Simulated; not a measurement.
## Collinear magnetic orders of 1 ML Fe on Ag(001), 2 substrate layers

Does 1 ML Fe on Ag(001), 2 substrate layers prefer parallel or opposed moments?

Calculated with an electronic-structure code; LDA; plane-wave spin-polarised DFT, collinear, PAW, self-consistent single point; PAW set soft_1.

### Step 1. The structure

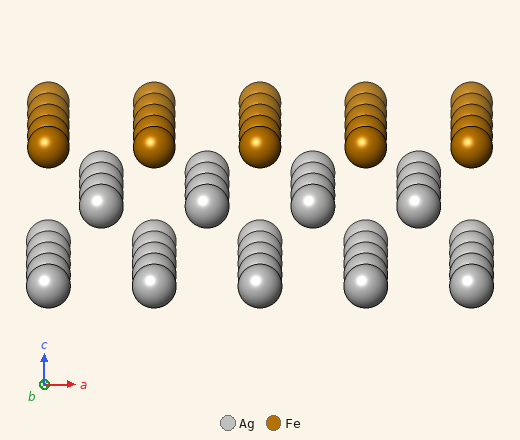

The starting structure, seen nearly edge on (silver light grey, iron orange). 4×4×1 cells are drawn. Some periodic images of atoms are drawn too.

The cell holds 3 atoms: 2 Ag and 1 Fe. Its edges and angles: a = 2.889 Å, b = 2.889 Å, c = 17.815 Å, α = 90.0°, β = 90.0°, γ = 90.0°. pseudomorphic film on the measured substrate lattice, hard-sphere layer spacings, unrelaxed, 14 A of vacuum. Vacuum lies along c.

### Step 2. Order 1, typed as ferro +

The density is converged from the given moments; the state reached depends on that start.

All moments start parallel, the simplest order.

Contents of input.yaml:

```yaml
crystal:
  lattice:
    - [2.888885, 0.0, 0.0]
    - [0.0, 2.888885, 0.0]
    - [0.0, 0.0, 17.815088]
  atoms:
    - { symbol: Ag, position: [0.0, 0.0, 0.392925] }
    - { symbol: Ag, position: [0.5, 0.5, 0.507589] }
    - { symbol: Fe, position: [0.0, 0.0, 0.607075], spin: 2.8 }
magnetization:
  spin_polarized: true
kpoints:
  mp_grid: { grid: [14, 14, 1] }
hamiltonian:
  xc: lda
  pseudopotentials: { kind: paw, paw: { folder: soft_1 }, xc_functional: pbe }
scf:
  occupations: { method: fermi_dirac, width: 0.1 }
  lower_state_search: "off"
checkpoint:
  write: ground.run
  compress: false
  write_wavefunctions: false
  write_every: 100000
output:
  write_density: true
  write_potential: true
  elf: true
  volumetric_format: npy
```

Launch:

```bash
$ dft run input.yaml --threads 4 --pin off --max-ram 8192MiB --backend cpu --events-out ev --progress --plain --runs-dir out
```

Numbers of over 12 decimals in the logs are rounded to 6 here.

Log:

```text
Engine: dft, aarch64-unknown-linux-gnu
Pseudopotentials: kind: paw
Pseudopotential: Ag, paw, valence charge 19, recommended cutoff 420 eV (normal), soft_1/Ag.paw
Pseudopotential: Fe, paw, valence charge 16, recommended cutoff 420 eV (normal), soft_1/Fe.paw
Functional definition: SPW92
  exchange = slater_x
  correlation = pw_c
Crystal: 3 atoms, lattice volume = 148.679 Å³
Basis set: ecut = 420 eV, 2903 PW (Γ)
Bands: 35, of which v1, the nominal top of the filled ones, is band 27 counted from 1 (26 counted from 0)
Symmetry: 8 space group operations
Space group: P4mm (ITA 99), of the structure as read, at distance tolerance 5.3e-5 Å
Magnetic group: BNS 99.163 (UNI 823), of the structure as read, at distance tolerance 5.3e-5 Å
k-points: 36 of 196
Non-local potential: Ag, projectors of the file, l = 0: 3, l = 1: 2, l = 2: 2, l = 3: 1
Non-local potential: Fe, projectors of the file, l = 0: 3, l = 1: 2, l = 2: 3, l = 3: 1
PAW form: soft (Blöchl's): semilocal exchange-correlation on the pseudo side does not see the compensation charge
PAW frozen core: Ag, regenerated for the run's functional, and the local potential with it (the file was generated under x = pbe(κ = 0.804, μ = 0.219515), c = pbe(β = 0.066725))
PAW frozen core: Fe, regenerated for the run's functional, and the local potential with it (the file was generated under x = pbe(κ = 0.804, μ = 0.219515), c = pbe(β = 0.066725))
PAW one-centre angular grid: Ag, 590 points (default); XC on 64 Gauss nodes
PAW one-centre angular grid: Fe, 590 points (default); XC on 64 Gauss nodes
Initial density: superposition of atomic densities (neutral atoms: chi_scale 0, normalization atom)
Starting moments: Σ|m| = 2.8 μB on 1 of 3 sites
Initial wavefunctions: pseudopotential atomic-orbital guess
Functional: x = slater, c = lda
SCF iter   1: F=—  HF=-19336.360741 eV  |F-HF|=—  |Δ(HF+E_count)|=         —  Δρ=1.03e-1 (↑4.14e-2 ↓1.03e-1)  dr2=7.20e1  dr2_m=1.78e0  M=1.696 μB ∫|m|=1.757 μB  β_m=0.30  ethr=3.10e-3  ⟨swp⟩=8.5  Hψ=11782  notcnv=0
preconditioner: auto → LDOS  [metal: Δε(μ)=0.005 eV  Ē_g=7.505 eV  σ=0.100 eV  W_gap=0.01  n_scr=32 (ndim 8)  ℏωp=16.7 eV  f_vac=0.593  D(μ)=5.18/eV (n_scr^D=42)]
spin=Collinear: LDOS preconditioning applied to the charge; magnetization (m = ρ↑ − ρ↓) channel mixes plain (no charge-response kernel on spin).
SCF iter   2: F=—  HF=-19335.113238 eV  |F-HF|=—  |Δ(HF+E_count)|=    1.25e0  Δρ=6.83e-2 (↑3.91e-2 ↓6.83e-2)  dr2=4.54e1  dr2_m=3.59e-1  M=1.850 μB ∫|m|=1.944 μB  β_m=0.30  ethr=3.10e-3  ⟨swp⟩=2.2  Hψ=4495  notcnv=0  defer=108
SCF iter   3: F=—  HF=-19333.773987 eV  |F-HF|=—  |Δ(HF+E_count)|=    1.34e0  Δρ=3.02e-2 (↑3.02e-2 ↓1.89e-2)  dr2=1.34e1  dr2_m=7.21e-2  M=2.274 μB ∫|m|=2.421 μB  β_m=1.00  ethr=3.10e-3  ⟨swp⟩=2.9  Hψ=4432  notcnv=0  defer=108
SCF iter   4: F=—  HF=-19333.136565 eV  |F-HF|=—  |Δ(HF+E_count)|=   6.37e-1  Δρ=1.99e-2 (↑1.99e-2 ↓1.80e-2)  dr2=6.31e-1  dr2_m=4.51e-1  M=2.748 μB ∫|m|=2.937 μB  β_m=1.00  ethr=3.10e-3  ⟨swp⟩=2.0  Hψ=3464  notcnv=0  defer=96
SCF iter   5: F=—  HF=-19333.072002 eV  |F-HF|=—  |Δ(HF+E_count)|=   6.46e-2  Δρ=6.85e-3 (↑5.38e-3 ↓6.85e-3)  dr2=1.15e-1  dr2_m=4.06e-2  M=2.929 μB ∫|m|=3.099 μB  β_m=1.00  ethr=1.17e-3  ⟨swp⟩=2.2  Hψ=3504  notcnv=0  defer=79
SCF iter   6: F=—  HF=-19333.095824 eV  |F-HF|=—  |Δ(HF+E_count)|=   2.38e-2  Δρ=2.50e-3 (↑1.85e-3 ↓2.50e-3)  dr2=1.54e-2  dr2_m=4.06e-3  M=2.989 μB ∫|m|=3.147 μB  β_m=0.30  ethr=2.12e-4  ⟨swp⟩=2.1  Hψ=3202  notcnv=0  defer=79
Mixer restart at iter 6: flushing history
spin-set hold released at iteration 6 (site moments contracting): the magnetisation degrees of freedom join the quasi-Newton model from the next iteration; the mixer history was flushed
SCF iter   7: F=—  HF=-19333.155456 eV  |F-HF|=—  |Δ(HF+E_count)|=   5.96e-2  Δρ=3.72e-3 (↑1.52e-3 ↓3.72e-3)  dr2=2.71e-2  dr2_m=8.00e-3  M=3.026 μB ∫|m|=3.183 μB  β_m=0.65  ethr=2.84e-5  ⟨swp⟩=2.0  Hψ=3205  notcnv=0  defer=79
SCF iter   8: F=—  HF=-19333.219169 eV  |F-HF|=—  |Δ(HF+E_count)|=   6.37e-2  Δρ=1.92e-3 (↑1.19e-3 ↓1.92e-3)  dr2=2.05e-2  dr2_m=2.50e-3  M=3.079 μB ∫|m|=3.242 μB  β_m=0.79  ethr=2.84e-5  ⟨swp⟩=2.1  Hψ=4632  notcnv=0  defer=79
SCF iter   9: F=—  HF=-19333.221758 eV  |F-HF|=—  |Δ(HF+E_count)|=   2.59e-3  Δρ=2.50e-3 (↑1.72e-3 ↓2.50e-3)  dr2=2.53e-2  dr2_m=2.56e-4  M=3.090 μB ∫|m|=3.259 μB  β_m=0.60  ethr=2.84e-5  ⟨swp⟩=2.1  Hψ=4599  notcnv=0  defer=73
[...]
iter 17 met the thresholds in force, and the SCF goes on: an eigenvalue changes by 1.77 meV, over its tolerance of 1.00 meV (output.eigenvalues, Limitations)
SCF iter  17: F=-19333.218362 eV  HF=-19333.218362 eV  |F-HF|=2.40e-10  |Δ(HF+E_count)|=  9.90e-10  Δρ=6.16e-7 (↑5.12e-7 ↓6.16e-7)  dr2=1.37e-9  dr2_m=1.94e-10  M=3.057 μB ∫|m|=3.227 μB  β_m=0.79  ethr=1.02e-10  ⟨swp⟩=1.7  Hψ=5761  notcnv=0
iter 18 met the thresholds in force, and the SCF goes on: an eigenvalue changes by 2.04 meV, over its tolerance of 1.00 meV (output.eigenvalues, Limitations)
SCF iter  18: F=-19333.218362 eV  HF=-19333.218362 eV  |F-HF|=1.89e-10  |Δ(HF+E_count)|=  4.80e-10  Δρ=3.72e-7 (↑3.06e-7 ↓3.72e-7)  dr2=4.86e-10  dr2_m=3.20e-11  M=3.057 μB ∫|m|=3.227 μB  β_m=1.00  ethr=2.54e-12  ⟨swp⟩=1.2  Hψ=7240  notcnv=0
Mixer restart at iter 18: flushing history
iter 19 met the thresholds in force, and the SCF goes on: an eigenvalue changes by 9.10 meV, over its tolerance of 1.00 meV (output.eigenvalues, Limitations)
SCF iter  19: F=-19333.218362 eV  HF=-19333.218362 eV  |F-HF|=6.45e-9  |Δ(HF+E_count)|=  8.69e-10  Δρ=9.77e-7 (↑6.64e-7 ↓9.77e-7)  dr2=6.61e-9  dr2_m=1.09e-10  M=3.057 μB ∫|m|=3.227 μB  β_m=1.00  ethr=1.00e-12  ⟨swp⟩=1.3  Hψ=7552  notcnv=0  κ⁻¹=1.0e0(r=1)
iter 20 met the thresholds in force, and the SCF goes on: an eigenvalue changes by 25.57 meV, over its tolerance of 1.00 meV (output.eigenvalues, Limitations)
SCF iter  20: F=-19333.218362 eV  HF=-19333.218362 eV  |F-HF|=3.58e-8  |Δ(HF+E_count)|=  9.17e-10  Δρ=2.00e-6 (↑4.21e-7 ↓2.00e-6)  dr2=3.65e-8  dr2_m=1.01e-9  M=3.057 μB ∫|m|=3.227 μB  β_m=1.00  ethr=1.00e-12  ⟨swp⟩=1.0  Hψ=6875  notcnv=0  κ⁻¹=4.4e-2(r=2)
SCF iter  21: F=-19333.218362 eV  HF=-19333.218362 eV  |F-HF|=5.82e-11  |Δ(HF+E_count)|=   1.67e-9  Δρ=1.08e-7 (↑6.70e-8 ↓1.08e-7)  dr2=1.23e-10  dr2_m=2.25e-12  M=3.057 μB ∫|m|=3.227 μB  ethr=1.00e-12  ⟨swp⟩=1.0  Hψ=6379  notcnv=0
SCF 1 converged in 21 iterations: F = -19333.218362 eV  dr2 = 1.23e-10
  greatest PAW one-centre occupation: 1.002 electrons in one spin orbital (limit 2), on the Fe atom at site 2 (counted from 0), in its partial waves of l = 1
WARN: The output density's exchange-correlation potential varies sharply where the density is thin. Do not read a vacuum level from v_tot or v_xc, or from such a field of the output density. On a cell that repeats whose density bears no net charge and no dipole along the vacuum's axis use v_es (v_loc + v_h of the components); under efield.dipole_correction with no amplitude use v_es + v_field, which holds any externa [...]
SCF converged after 21 iterations
an eigenvalue changed by more than its tolerance at an iteration that met the thresholds in force, so the SCF went on 4 times, its first undamped step at iteration 18: the last check found none over its tolerance
Magnetization: 3.0572 μB (28.5286 up, 25.4714 down)
Absolute magnetization: 3.2289 μB (∫|ρ↑−ρ↓|, with the PAW one-centre terms)
Spin contamination: 0.1467 ħ² per cell (⟨S²⟩ above its minimum at these occupations)
Per-site moments (μB) at R_I (Å): [(-0.011446, 1.191665), (0.024785, 1.115586), (3.009205, 1.115586)]
Free energy (F): -19333.218362 eV
Harris-Foulkes:  -19333.218362 eV  (|F-HF|=5.82e-11)
Internal energy: -19333.118894 eV  (E = F + TS)
E sigma→0 (E₀):  -19333.168628 eV
Entropy (-TS):   -0.099468 eV (-33.156 meV/atom)
Fermi energy:    2.146971 eV
--- Per-component energies (eV) ---
  E_band       = -1511.418037
  E_kinetic    = 1258.562331
  E_local      = -51928.324839  (includes V_loc(G=0)·N_el)
  E_nonlocal   = 377.727965
  E_hartree    = 25325.973959
  E_xc         = -420.419899
  E_vxc        = -536.660085  (∫ρ·V_xc dr)
  E_paw        = -8971.924567  (= ΣΔE_a)
  E_vpaw       = -1334.669364  (= ΣTr[D̂ρ^β])
  E_aug_tail   = -0.000221  (compensation charges beyond the density's cutoff)
  E_ewald      = 15023.435225
  E_core_change = 1.851152  (= ΣΔE_core)
  E_smearing   = -0.099468  (= −TS)
  E_closure    = -0.000000  (closes the sum)
  Σ components = -19333.218362   (vs F -19333.218362, Δ=0.00e0)
--- Band table (eV; the first three rows and the last of 72) ---
  k-point 0 ↑: bands = [... 23 lower, -0.7739, -0.7602, -0.3249, 0.2510, 0.2510, 0.4929, 1.4719, 3.6476, ... 4 higher]
  k-point 1 ↑: bands = [... 23 lower, -0.7986, -0.7388, -0.3083, 0.1694, 0.2580, 0.4756, 1.6133, 3.8269, ... 4 higher]
  k-point 2 ↑: bands = [... 23 lower, -0.8946, -0.6510, -0.2607, 0.0014, 0.2719, 0.4314, 1.9855, 4.3097, ... 4 higher]
  k-point 35 ↓: bands = [... 23 lower, 1.9468, 1.9468, 2.9439, 3.7209, 4.8685, 4.8685, 7.7770, 7.7770, ... 4 higher]
```

Run time: 20 s. Hardware: 4 threads of Arm Neoverse V2, shared host; peak memory 0.65 GiB; 75 s of CPU time.

The column dr2 measures how far the density is from self-consistency, as an energy; F and HF (Harris–Foulkes) agree once it is small.

Site moment by atom:

```csv
atom,site moment (μB)
Ag1,-0.01
Ag2,0.02
Fe3,3.01
```

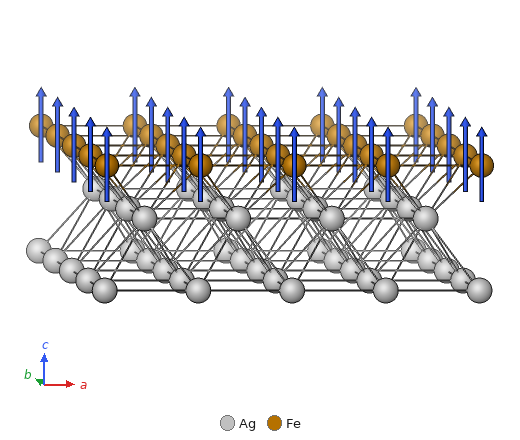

Site moment as arrows, the longest 3.01 μB. Up and down stand for the sign. Arrows give size and sign along the axis of quantisation, drawn up and down the page. 4×4×1 cells are drawn. Some periodic images of atoms are drawn too.

The run ends ferromagnetic, with moments up to 3.01 μB.

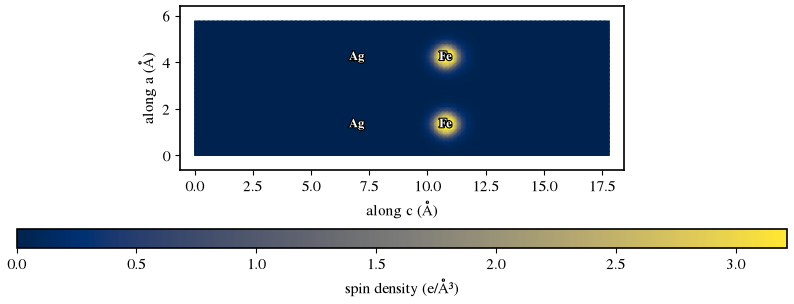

Spin density in the ca plane at fractional y = 0.000, with atoms of Ag and Fe within 0.2 Å of it. The map starts off the cell's origin, so that atoms lie inside it.

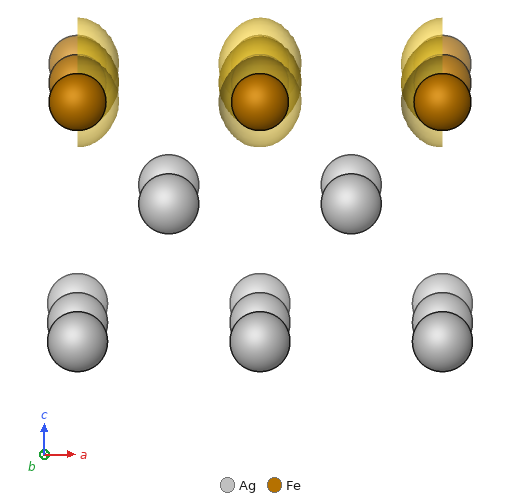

Surface of spin density = 0.52 e/Å³, which holds about 70 % of the integral of its size. 2×2×1 cells are drawn.

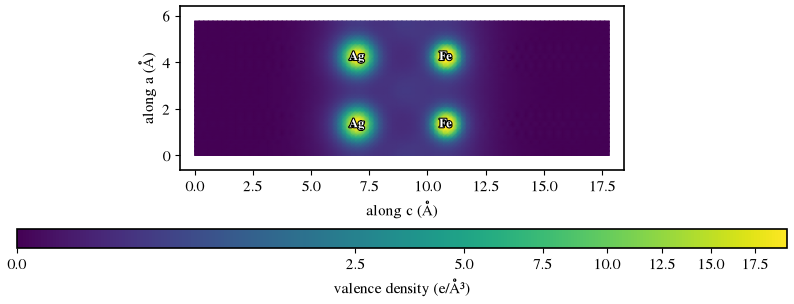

Valence density in the ca plane at fractional y = 0.000, with atoms of Ag and Fe within 0.2 Å of it. It is the smooth field of the valence electrons, not physical close to the nuclei. The map starts off the cell's origin, so that atoms lie inside it. The colour scale is stretched toward low values.

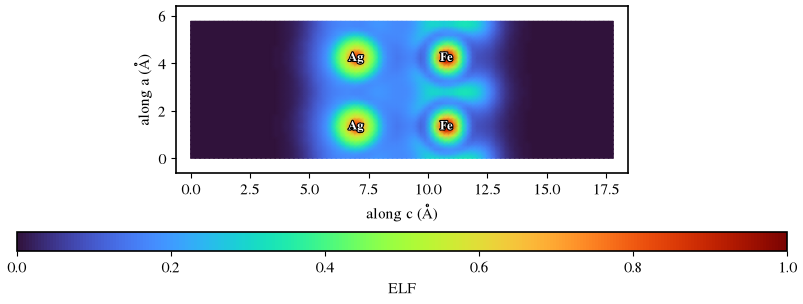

ELF in the ca plane at fractional y = 0.000, with atoms of Ag and Fe within 0.2 Å of it. It is the smooth field of the valence electrons, not physical close to the nuclei. The map starts off the cell's origin, so that atoms lie inside it.

(Part 1 of 2 ends here.)

[Logs and program files are shortened in this print: banners, set-up blocks, solver, clock and traceback lines can be left out without a mark of their own.]

[Logs are printed without paths, hosts, clocks, repeated set-up lines and the standing remarks that a program may print on its own settings, such as how far it seeks lower states.]

[Hosts, paths, dates, database ids (printed as entryN), source tags and the programs' standing remarks are cut or masked in the printed files.]

[Where a cell is said to come from a database of computed structures, the database is the Materials Project.]
